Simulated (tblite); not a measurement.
Run report: C2H8Al2O3, geometry relaxation (part 1 of 2)

System: C2H8Al2O3, SMILES [CH3][Al]([CH3])[O][Al]([OH])[OH].
Method: GFN2-xTB geometry optimisation, gas phase (tblite 0.8.0).

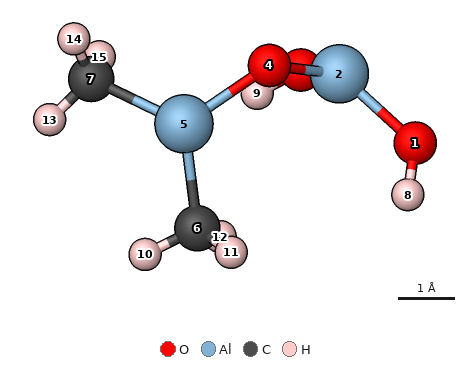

Fig. 1: The input geometry (ball-and-stick view, seen at a tilt; atoms are numbered from 1 in the order of the input). Sticks mark near contacts.

### Summary

- outcome: converged
- total energy: −623.6819 eV
- hardware: 1 CPU thread, shared host
- wall time: 3.6 s
- peak memory: 0.17 GiB

### Input
```
{"job": {"kind": "relax", "xc": "GFN2-xTB", "basis": "xTB"}, "charge": 0, "multiplicity": 1}
O      0.975463     3.325806     0.981263
Al    -0.495843     2.262161     0.555477
O     -1.671518     2.964115    -0.728592
O     -0.159238     0.442855     0.415657
Al     0.428270    -0.443480    -1.118542
C      1.805947     0.451411    -2.105989
C     -0.923378    -1.394362    -2.128771
H      1.882424     3.244130     0.566973
H     -1.699508     2.767967    -1.654292
H      1.973117    -0.067236    -3.001232
H      2.688759     0.489700    -1.566318
H      1.489117     1.426665    -2.363955
H     -0.559478    -1.645249    -3.076787
H     -1.210137    -2.249952    -1.646944
H     -1.735288    -0.753099    -2.277112
```

The first line tells a small driver script what to run in tblite; the rest is the geometry in Å.

Run as:
```bash
OMP_NUM_THREADS=1 python <driver script> task.json out
```

### The program's output
```
step      E/eV     max force
  0    -620.89698    3.757
  1    -621.67918    2.929
  2    -622.54787    1.838
  3    -622.74219    1.172
  4    -622.88107    0.847
  5    -622.90704    0.655
  6    -622.95775    0.497
  7    -622.98135    0.442
  8    -623.00800    0.312
  9    -623.02889    0.481
 10    -623.05850    0.483
 11    -623.08341    0.380
 12    -623.10454    0.333
 13    -623.12190    0.364
 14    -623.14180    0.515
 15    -623.16094    0.464
 16    -623.17938    0.392
 17    -623.19110    0.431
 18    -623.20789    0.389
 19    -623.22931    0.475
 20    -623.25453    0.381
 21    -623.26877    0.400
 22    -623.27113    0.667
 23    -623.28272    0.330
 24    -623.28858    0.283
 25    -623.31073    0.169
 26    -623.31485    0.184
 27    -623.31824    0.214
 28    -623.32464    0.246
 29    -623.33402    0.263
 30    -623.34527    0.267
 31    -623.35538    0.278
 32    -623.36251    0.299
 33    -623.36875    0.684
 34    -623.38048    0.354
 35    -623.39688    0.239
 36    -623.40684    0.210
 37    -623.41525    0.198
 38    -623.42264    0.336
 39    -623.43172    0.395
 40    -623.44716    0.604
 41    -623.47150    0.491
 42    -623.49272    0.541
 43    -623.50517    0.289
 44    -623.51594    0.246
 45    -623.52604    0.351
 46    -623.53438    0.425
 47    -623.54408    0.335
 48    -623.55619    0.274
 49    -623.56327    0.345
 50    -623.57588    0.344
 51    -623.58716    0.338
 52    -623.59376    0.240
 53    -623.59987    0.365
 54    -623.60416    0.260
 55    -623.61071    0.170
 56    -623.61380    0.221
 57    -623.61939    0.207
 58    -623.62646    0.196
 59    -623.63159    0.154
 60    -623.63552    0.146
 61    -623.63911    0.172
 62    -623.64209    0.155
 63    -623.64449    0.117
 64    -623.64587    0.084
 65    -623.64678    0.094
 66    -623.64786    0.108
 67    -623.64994    0.134
 68    -623.65244    0.126
 69    -623.65475    0.132
 70    -623.65654    0.132
 71    -623.65857    0.140
 72    -623.66126    0.215
 73    -623.66401    0.177
 74    -623.66610    0.293
 75    -623.66768    0.092
 76    -623.66934    0.095
 77    -623.67039    0.144
 78    -623.67144    0.063
 79    -623.67217    0.062
 80    -623.67306    0.078
 81    -623.67372    0.081
 82    -623.67458    0.076
 83    -623.67509    0.060
 84    -623.67550    0.061
 85    -623.67594    0.071
 86    -623.67642    0.055
 87    -623.67674    0.037
 88    -623.67689    0.022
 89    -623.67696    0.023
 90    -623.67702    0.022
 91    -623.67709    0.023
 92    -623.67715    0.029
 93    -623.67719    0.023
 94    -623.67723    0.016
 95    -623.67727    0.016
 96    -623.67732    0.019
 97    -623.67738    0.027
 98    -623.67744    0.031
 99    -623.67751    0.027
100    -623.67761    0.031
101    -623.67778    0.048
102    -623.67805    0.057
103    -623.67840    0.066
104    -623.67877    0.084
105    -623.67914    0.076
106    -623.67949    0.051
107    -623.67982    0.057
108    -623.68009    0.042
109    -623.68025    0.032
110    -623.68036    0.024
111    -623.68048    0.026
112    -623.68060    0.029
113    -623.68071    0.029
114    -623.68080    0.017
115    -623.68087    0.030
116    -623.68093    0.047
117    -623.68100    0.041
118    -623.68115    0.028
119    -623.68123    0.024
120    -623.68135    0.018
121    -623.68141    0.015
122    -623.68143    0.011
123    -623.68144    0.010
124    -623.68146    0.011
125    -623.68148    0.016
126    -623.68152    0.027
127    -623.68156    0.032
128    -623.68162    0.029
129    -623.68167    0.020
130    -623.68172    0.021
131    -623.68178    0.018
132    -623.68183    0.020
133    -623.68185    0.013
134    -623.68186    0.008
```

### Trajectory as extended XYZ (Å, eV, eV/Å), 28 frames, from step=0 to step=134
```
15
Properties=species:S:1:pos:R:3:forces:R:3 step=0 energy=-620.89698
O     0.9755    3.3258    0.9813   -0.6160  -1.4540  -1.0310
Al   -0.4958    2.2622    0.5555    1.7710  -0.2160  -2.6300
O    -1.6715    2.9641   -0.7286    1.4800  -0.8120   2.3650
O    -0.1592    0.4429    0.4157    0.2730   1.2570  -1.6990
Al    0.4283   -0.4435   -1.1185   -1.7540   1.9060   2.7210
C     1.8059    0.4514   -2.1060   -0.6370  -0.3160   0.1180
C    -0.9234   -1.3944   -2.1288    1.1560   0.8730   0.1980
H     1.8824    3.2441    0.5670   -1.9100   0.0050   0.8850
H    -1.6995    2.7680   -1.6543   -0.0140  -0.1500   0.0220
H     1.9731   -0.0672   -3.0012    0.3900  -0.7530  -1.3620
H     2.6888    0.4897   -1.5663    1.9730   0.3770   0.9140
H     1.4891    1.4267   -2.3640   -0.2470   1.1220  -0.1210
H    -0.5595   -1.6452   -3.0768    0.6550  -0.4770  -1.4900
H    -1.2101   -2.2500   -1.6469   -1.1230  -2.2480   1.1370
H    -1.7353   -0.7531   -2.2771   -1.3970   0.8860  -0.0280
15
Properties=species:S:1:pos:R:3:forces:R:3 step=5 energy=-622.90704
O     0.8678    3.2031    0.9124    0.1990   0.2390   0.1010
Al   -0.3400    2.2536    0.3192    0.1430  -0.1570  -0.1830
O    -1.5443    2.8750   -0.6249   -0.1220   0.1510  -0.0350
O    -0.1556    0.5796    0.3346    0.1650  -0.5190  -0.3650
Al    0.3197   -0.3124   -1.0211   -0.1450   0.2580  -0.2330
C     1.8240    0.4453   -2.0934   -0.0090  -0.0150   0.1550
C    -0.9262   -1.4065   -2.1136   -0.0120   0.0250   0.2070
H     1.7728    3.2425    0.6334    0.0600   0.0580   0.2440
H    -1.7072    2.7748   -1.5496   -0.2970   0.0460  -0.0740
H     1.9909   -0.0898   -3.0307    0.0390   0.0290   0.1750
H     2.7694    0.5244   -1.5570    0.1400   0.1200  -0.1230
H     1.5022    1.4596   -2.3596    0.1950   0.0180   0.0050
H    -0.5283   -1.6589   -3.1008    0.0350   0.0170   0.2570
H    -1.2704   -2.3181   -1.6279   -0.1900  -0.0730  -0.0890
H    -1.7861   -0.7507   -2.2702   -0.1990  -0.1960  -0.0420
15
Properties=species:S:1:pos:R:3:forces:R:3 step=10 energy=-623.05850
O     0.8650    3.2223    0.9090   -0.0300  -0.0610  -0.1330
Al   -0.2588    2.2152    0.2227   -0.2720   0.3610   0.1490
O    -1.5219    2.8861   -0.6307    0.1960  -0.0630  -0.1850
O    -0.1313    0.5415    0.2720    0.0330  -0.0570  -0.0070
Al    0.2876   -0.2735   -1.1247    0.1700  -0.1210   0.2520
C     1.8636    0.4679   -2.0673    0.2370   0.1100  -0.2370
C    -0.9836   -1.4223   -2.0692   -0.3110  -0.2780  -0.2440
H     1.7957    3.2683    0.7472    0.1590   0.0690   0.2180
H    -1.8327    2.8007   -1.5230   -0.2050   0.0650   0.1750
H     2.0116   -0.0973   -2.9922    0.1040   0.1110   0.0120
H     2.8402    0.5660   -1.5786   -0.1730  -0.0810   0.0180
H     1.5724    1.4890   -2.3637    0.1090  -0.0570  -0.0470
H    -0.5001   -1.6583   -3.0257   -0.1700  -0.0370   0.0850
H    -1.3431   -2.3637   -1.6359    0.1270   0.1900   0.0120
H    -1.8761   -0.8205   -2.2891    0.0260  -0.1490  -0.0680
15
Properties=species:S:1:pos:R:3:forces:R:3 step=15 energy=-623.16094
O     0.8912    3.2285    0.8569    0.3160   0.0990   0.0520
Al   -0.2639    2.2376    0.2197    0.2460  -0.1920  -0.1000
O    -1.4585    2.8971   -0.6976   -0.2650   0.1370  -0.2710
O    -0.1083    0.5527    0.2310   -0.0250   0.1660   0.1090
Al    0.3094   -0.2986   -1.1432   -0.1380   0.1020  -0.2660
C     1.9142    0.4917   -2.0951   -0.2660  -0.2010   0.0850
C    -1.0552   -1.4539   -2.0711    0.3360   0.2850   0.1460
H     1.8389    3.3096    0.9262   -0.3800  -0.0520   0.1060
H    -2.0168    2.8417   -1.4643    0.0430   0.0230   0.3010
H     2.0840   -0.0760   -3.0051    0.1410  -0.0210  -0.2130
H     2.8646    0.5668   -1.5683    0.0350  -0.0890   0.1390
H     1.6602    1.5144   -2.3951   -0.0480  -0.0020  -0.0130
H    -0.5361   -1.6957   -2.9950   -0.0400  -0.1710  -0.2540
H    -1.3712   -2.3844   -1.6108    0.0270  -0.1350   0.1620
H    -1.9638   -0.9100   -2.3373    0.0180   0.0510   0.0190
15
Properties=species:S:1:pos:R:3:forces:R:3 step=20 energy=-623.25453
O     0.9127    3.2475    0.8247    0.0340   0.1150  -0.0150
Al   -0.2029    2.2580    0.1295   -0.1350   0.1020   0.0460
O    -1.4213    2.9351   -0.7563   -0.1870   0.0420  -0.1490
O    -0.0902    0.5789    0.2093    0.0520  -0.1490  -0.3470
Al    0.2719   -0.2493   -1.2154    0.1140  -0.0410   0.0920
C     1.9241    0.4611   -2.1260    0.1750   0.0740  -0.0860
C    -1.0508   -1.4636   -2.0753   -0.1690  -0.2700  -0.1440
H     1.8121    3.3274    1.1079   -0.0480  -0.0260   0.0600
H    -2.1694    2.8773   -1.3420    0.2470   0.0250   0.2570
H     2.1797   -0.0557   -3.0582   -0.0280   0.0220   0.1480
H     2.8456    0.5221   -1.5220   -0.2940  -0.1220  -0.0690
H     1.7050    1.5039   -2.4091   -0.0060  -0.0720   0.0330
H    -0.5892   -1.7748   -3.0218   -0.0380  -0.0200   0.1210
H    -1.3501   -2.3841   -1.5471    0.1940   0.2940  -0.0230
H    -1.9886   -0.9624   -2.3474    0.0900   0.0250   0.0770
15
Properties=species:S:1:pos:R:3:forces:R:3 step=25 energy=-623.31073
O     0.9212    3.2849    0.8013   -0.0560  -0.0030   0.0190
Al   -0.1957    2.2884    0.1070   -0.0160   0.0190  -0.0170
O    -1.4071    2.9802   -0.7765    0.0470   0.0850   0.1390
O    -0.0766    0.6027    0.1126   -0.0030   0.0990  -0.0300
Al    0.2862   -0.2628   -1.2755   -0.0370  -0.0260  -0.0990
C     1.9213    0.4444   -2.1617    0.0750   0.0060   0.0370
C    -1.0440   -1.4753   -2.1035   -0.0060  -0.0550   0.0840
H     1.7709    3.3232    1.2174   -0.0450  -0.0250   0.0070
H    -2.2243    2.8990   -1.2426   -0.0300   0.0030  -0.0170
H     2.2340   -0.0526   -3.0741    0.0170  -0.0650  -0.1450
H     2.7796    0.4545   -1.4869    0.0960   0.0300   0.0660
H     1.7206    1.4934   -2.4106    0.0440   0.0320  -0.0170
H    -0.6244   -1.8459   -3.0397   -0.0470  -0.0160  -0.0310
H    -1.2864   -2.3433   -1.4869   -0.0490  -0.0330   0.0240
H    -1.9866   -0.9695   -2.3295    0.0090  -0.0530  -0.0190
15
Properties=species:S:1:pos:R:3:forces:R:3 step=30 energy=-623.34527
O     0.9186    3.3200    0.8005   -0.0260  -0.0210   0.0690
Al   -0.1707    2.3376    0.0463   -0.0990   0.0600   0.0910
O    -1.4135    3.0735   -0.7538   -0.1590   0.1110   0.0370
O    -0.0528    0.6633   -0.0503   -0.0320   0.0160   0.0090
Al    0.2872   -0.2650   -1.4044    0.1300   0.1330   0.0810
C     1.9805    0.4308   -2.1985   -0.0380  -0.0460  -0.1050
C    -1.0669   -1.5228   -2.0959    0.0100   0.0080  -0.1320
H     1.6796    3.3142    1.3633    0.0240  -0.0040  -0.0310
H    -2.2863    2.9433   -1.0982    0.0950   0.0300  -0.0180
H     2.3123   -0.0613   -3.1179    0.1430   0.1330   0.1820
H     2.7799    0.4141   -1.4447   -0.0020  -0.0540  -0.2390
H     1.8039    1.4950   -2.4234    0.0860  -0.1370  -0.0210
H    -0.6875   -1.9354   -3.0322   -0.0090  -0.1450   0.0100
H    -1.2773   -2.3445   -1.4119   -0.0390  -0.1080   0.0140
H    -2.0183   -1.0412   -2.3280   -0.0830   0.0230   0.0530
15
Properties=species:S:1:pos:R:3:forces:R:3 step=35 energy=-623.39688
O     0.9046    3.3491    0.8301    0.0230  -0.0710   0.2270
Al   -0.1966    2.4166    0.0294   -0.0770   0.1090  -0.0280
O    -1.4542    3.2298   -0.6882   -0.0840  -0.0270   0.1510
O    -0.0445    0.7625   -0.2314   -0.1060   0.0170  -0.0420
Al    0.3072   -0.2562   -1.5219   -0.1530  -0.0950  -0.0450
C     2.0402    0.3990   -2.2570    0.0810  -0.0060  -0.0110
C    -1.0818   -1.5824   -2.1041    0.0180   0.0080   0.0780
H     1.5770    3.2957    1.4973   -0.0040   0.0280  -0.1330
H    -2.3311    2.9963   -0.9608    0.0190   0.0600  -0.0900
H     2.4542   -0.0512   -3.1539    0.0750  -0.1000  -0.0680
H     2.7909    0.3460   -1.4607    0.0690  -0.0710  -0.0400
H     1.9175    1.4701   -2.4526   -0.0400   0.0410  -0.0400
H    -0.7737   -2.0853   -3.0259    0.0140  -0.0080   0.1150
H    -1.2676   -2.3543   -1.3432    0.0670   0.0970  -0.1230
H    -2.0533   -1.1143   -2.3061    0.0990   0.0180   0.0470
15
Properties=species:S:1:pos:R:3:forces:R:3 step=40 energy=-623.44716
O     0.8419    3.3477    0.9178   -0.4230  -0.0830  -0.2500
Al   -0.2540    2.5034    0.0215    0.0980  -0.1180  -0.0060
O    -1.5392    3.3985   -0.5293    0.2550   0.0920   0.2340
O    -0.0974    0.8900   -0.4609   -0.0700   0.0950  -0.1110
Al    0.3069   -0.2550   -1.6389    0.3290   0.2510  -0.0070
C     2.1187    0.3563   -2.3198   -0.1070  -0.1030   0.0440
C    -1.0726   -1.6276   -2.0920    0.0000  -0.0120   0.0340
H     1.5029    3.2654    1.5738    0.4870  -0.0090   0.3500
H    -2.3361    3.0548   -0.8853   -0.5230  -0.0510  -0.2960
H     2.5855   -0.0872   -3.1998   -0.1390  -0.0200  -0.0290
H     2.8459    0.2635   -1.5045   -0.0500   0.0100   0.0340
H     2.0082    1.4379   -2.4929    0.0410  -0.1580  -0.0290
H    -0.8358   -2.2147   -2.9759    0.1190   0.0490  -0.2020
H    -1.2440   -2.3567   -1.3025    0.0600  -0.0620   0.3030
H    -2.0423   -1.1547   -2.2603   -0.0770   0.1160  -0.0690
15
Properties=species:S:1:pos:R:3:forces:R:3 step=45 energy=-623.52604
O     0.7837    3.2859    1.0073    0.0720  -0.1250   0.0960
Al   -0.3088    2.5218    0.0398   -0.0590   0.0710   0.0740
O    -1.6333    3.4230   -0.4101   -0.1080  -0.0460  -0.0380
O    -0.1742    0.9665   -0.5913    0.1670   0.0110  -0.0010
Al    0.3456   -0.2253   -1.6641   -0.3170  -0.1500   0.0030
C     2.1416    0.3097   -2.3341    0.0700   0.0330  -0.0710
C    -1.0435   -1.6249   -2.0616    0.1380   0.0740  -0.1270
H     1.5538    3.2553    1.5595   -0.0820   0.0120  -0.0970
H    -2.3471    3.1041   -0.9497   -0.0530   0.1300   0.0160
H     2.5671   -0.1463   -3.2273   -0.0380  -0.0690   0.0210
H     2.8826    0.2302   -1.5330    0.0410  -0.0180   0.0020
H     2.0270    1.3844   -2.5267    0.0990  -0.0010  -0.0420
H    -0.8031   -2.2019   -2.9632   -0.0150   0.0790   0.1410
H    -1.2019   -2.3452   -1.2510    0.0000   0.1240  -0.0470
H    -2.0007   -1.1157   -2.2435    0.0850  -0.1240   0.0710
15
Properties=species:S:1:pos:R:3:forces:R:3 step=50 energy=-623.57588
O     0.7274    3.1718    1.1093   -0.0340  -0.0180  -0.0210
Al   -0.3757    2.5677    0.0465   -0.0040  -0.0580  -0.0370
O    -1.7484    3.4493   -0.3017    0.0980  -0.0040   0.0650
O    -0.1646    1.1024   -0.7711    0.0030   0.0310   0.1430
Al    0.3311   -0.1903   -1.7291    0.2730   0.2060  -0.0380
C     2.1786    0.2594   -2.3696    0.0780   0.0530   0.0230
C    -1.0042   -1.6254   -2.0485   -0.1210   0.0190   0.1210
H     1.5428    3.2485    1.5859   -0.1480  -0.0350  -0.0830
H    -2.4256    3.2419   -0.9327   -0.0650   0.0550   0.0260
H     2.5838   -0.2288   -3.2535   -0.0250  -0.1580  -0.0100
H     2.9254    0.1677   -1.5712   -0.0900  -0.0990  -0.0340
H     2.1377    1.3315   -2.5902   -0.0170   0.0610  -0.0380
H    -0.7920   -2.2339   -2.9263    0.0580  -0.0870   0.0250
H    -1.1527   -2.2898   -1.1907    0.1350  -0.0420  -0.0590
H    -1.9750   -1.1505   -2.2065   -0.1400   0.0760  -0.0850
15
Properties=species:S:1:pos:R:3:forces:R:3 step=55 energy=-623.61071
O     0.6591    3.0706    1.1625    0.0950   0.1160   0.0500
Al   -0.4148    2.5921    0.0190    0.0200  -0.1100   0.0420
O    -1.8098    3.4550   -0.2198   -0.0750   0.1160  -0.0310
O    -0.1289    1.2145   -0.9048   -0.0760  -0.0890   0.0390
Al    0.3496   -0.1194   -1.8085    0.0030  -0.0850  -0.0080
C     2.2226    0.2304   -2.4127   -0.1050  -0.0510  -0.0170
C    -0.9877   -1.6010   -2.0305    0.0010   0.0230  -0.0270
H     1.4733    3.2357    1.6167   -0.1530  -0.0490  -0.0560
H    -2.5119    3.3896   -0.8545   -0.0030   0.0190   0.0700
H     2.5891   -0.3361   -3.2666    0.0360   0.0040  -0.0410
H     2.9288    0.0837   -1.5914    0.0180  -0.0040  -0.0020
H     2.2465    1.2997   -2.6538    0.1140  -0.0630  -0.0680
H    -0.7741   -2.2735   -2.8655    0.0610   0.0950  -0.0120
H    -1.0654   -2.2390   -1.1444    0.0330   0.0830   0.0520
H    -1.9876   -1.1811   -2.1947    0.0310  -0.0060   0.0090
```

Hardware used: one thread of Arm Neoverse N1. The machine was shared with other jobs.
